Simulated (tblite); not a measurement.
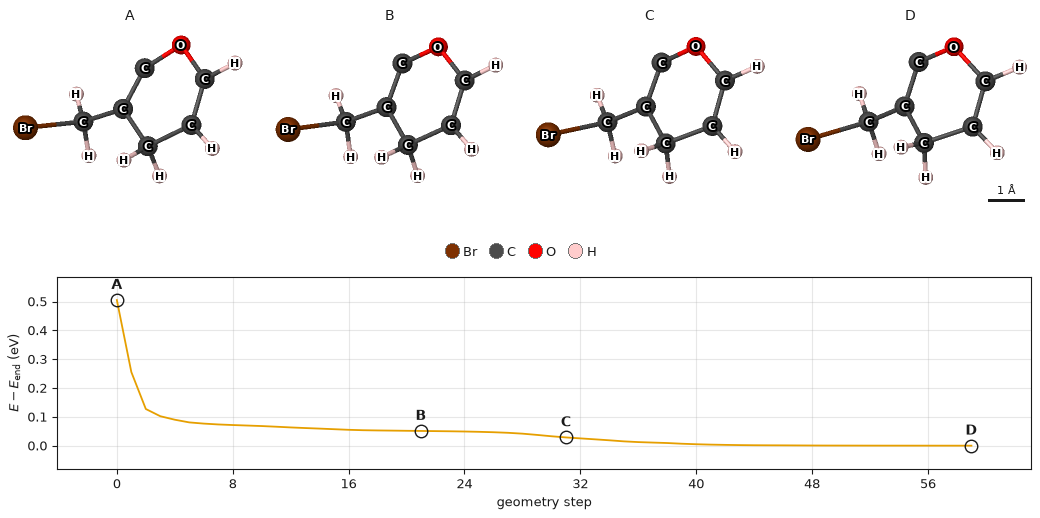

Frames of a relaxation of C$_{6}$H$_{6}$BrO (multiplicity 2), marked on the history of the run. A ball-and-stick model, seen at a tilt.

These are results of tblite 0.8.0, GFN2-xTB geometry optimisation, gas phase, not measurements. 

Describe the path.

Answer. The largest move after the best rigid fit is that of an H atom, 0.50 Å. By element the largest moves are H 0.50 Å, Br 0.40 Å, O 0.38 Å, C 0.26 Å. Among the contacts that change: Br–C 1.942 → 1.993 Å, C–C 1.541 → 1.502 Å, C–O 1.410 → 1.378 Å, C–C 1.356 → 1.327 Å. Bond angles that change, for instance: C–C–O 146.0° → 127.4°, C–O–C 104.5° → 115.2°, C–C–C 110.4° → 116.6°. Over 59 geometry steps the energy falls by 0.505 eV. From step 0 to 21: a C atom moves most (0.16 Å), energy −0.454 eV. From step 21 to 31: H atoms move most (0.26 Å), energy −0.022 eV. From step 31 to 59: the Br atom moves most (0.22 Å), energy −0.029 eV.

```csv
step,"E − E(0), eV"
0,0.0000
1,-0.2497
2,-0.3779
3,-0.4029
4,-0.4150
5,-0.4244
6,-0.4285
7,-0.4315
8,-0.4335
9,-0.4352
10,-0.4370
13,-0.4439
15,-0.4480
18,-0.4523
20,-0.4535
23,-0.4552
25,-0.4570
28,-0.4634
31,-0.4764
33,-0.4831
36,-0.4927
38,-0.4959
41,-0.5014
44,-0.5036
46,-0.5040
49,-0.5046
51,-0.5048
54,-0.5050
56,-0.5050
59,-0.5051
```

The GFN2-xTB geometry optimisation behind this (14 atoms in its input) took 0.4 s (wall time) on one thread of Arm Neoverse V1, with a peak memory of 0.17 GiB. The host was shared, so the time is rough.
